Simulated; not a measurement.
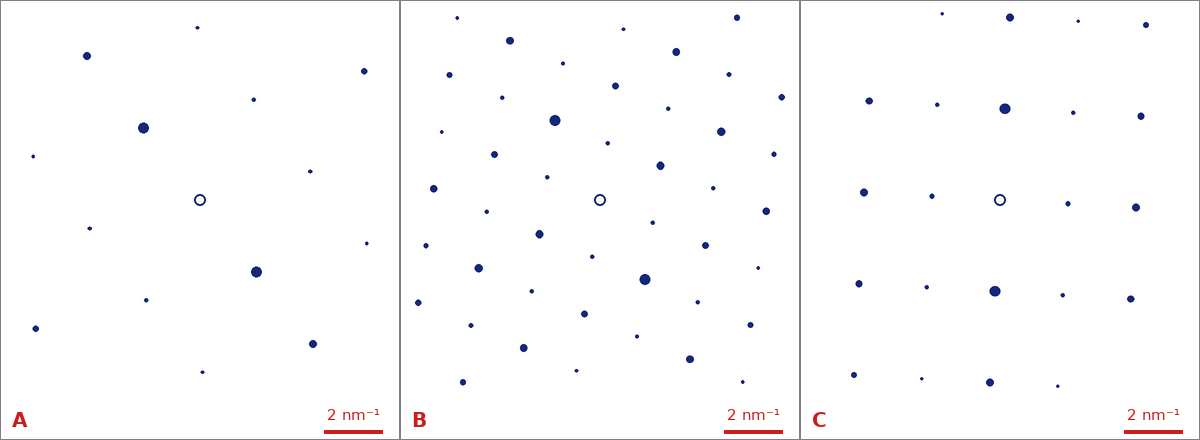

Kinematic zone-axis patterns, calculated for 200 keV electrons with B = 0.5 Å².

All three come from CsAtCl2, space group R-3m (No. 166), a = 6.25 Å, c = 12.59 Å (hexagonal axes). Structure: the end point of a relaxation at fixed volume with the program, DFT PBEsol, scalar-relativistic, plane waves, PAW; the starting structure was generated, so it need not be a known form of this composition.

Question: Assign the zone axes [121], [210], [211] to A, B and C.

Answer: A is [121]: centred rectangular net of 2 -1 0 at d = 3.13 Å and 1 1 -3 (weak) at d = 2.51 Å, at 66.4°. B is [211]: centred rectangular net of 0 1 -1 (weak) at d = 4.97 Å and -1 1 1 (weak) at d = 4.97 Å, at 74.6°. C is [210]: rectangular net of 0 0 3 at d = 4.20 Å and 1 -2 0 at d = 3.13 Å, at 90.0°.

Cost: the PBEsol fixed-volume relaxation behind this (4 atoms in its input) needed 13 s of wall time on 4 threads (processor not recorded). The program was a development build.
